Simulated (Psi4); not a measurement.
Molecule: PNH₄, SMILES N=[PH3].

```xyz
6

N      0.6282    -0.7330     0.8757
P     -0.1617     0.2329    -0.0828
H      1.0513    -1.5443     0.4295
H     -1.3292    -0.1739    -0.8068
H      0.4660     0.9541    -1.1497
H     -0.6846     1.2947     0.6722
```

Unscaled harmonic wavenumbers and double-harmonic intensities, B3LYP/6-31G(d) (dispersion D4) with Psi4, at a geometry relaxed at this level, isolated molecule.

> Which lines are the most intense, and is the structure a minimum?

The most intense lines lie at 2300.0 cm⁻¹ (242.5 km/mol), 2342.8 cm⁻¹ (233.3 km/mol) and 1255.8 cm⁻¹ (176.2 km/mol). It has no imaginary mode, so it is a minimum.

```tsv
cm⁻¹	km/mol
429.8	130.6
783.4	13.6
800.8	97.2
896.2	96.5
1084.8	28.4
1121.0	25.6
1147.8	23.3
1255.8	176.2
2300.0	242.5
2342.8	233.3
2537.5	61.1
3541.7	7.6
```

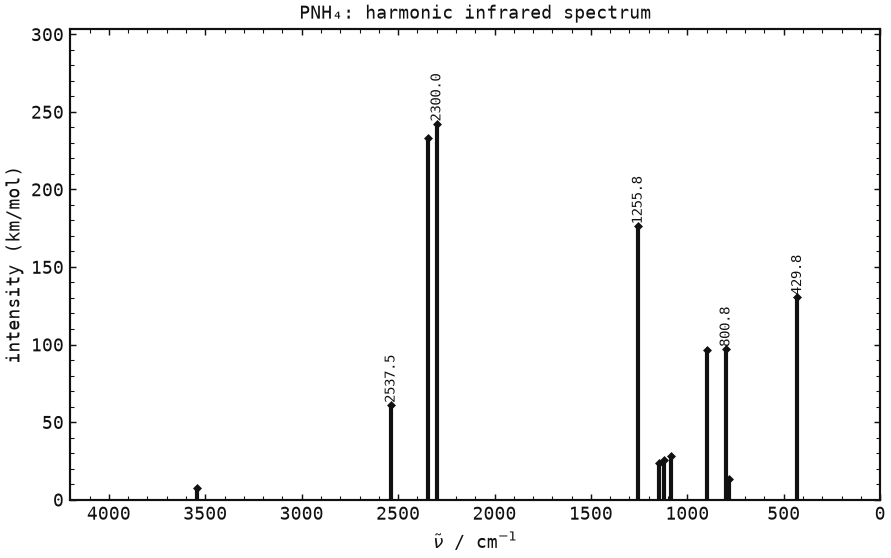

Known limits of this run: double-zeta basis.

Timing: the Psi4 run behind this (6 atoms in its input) took 90 s of wall time on one thread of Intel Xeon Platinum 8488C (Sapphire Rapids). Launch command: `psi4 -i h4np.inp -o h4np.out -n 1`. The host was shared with other jobs.
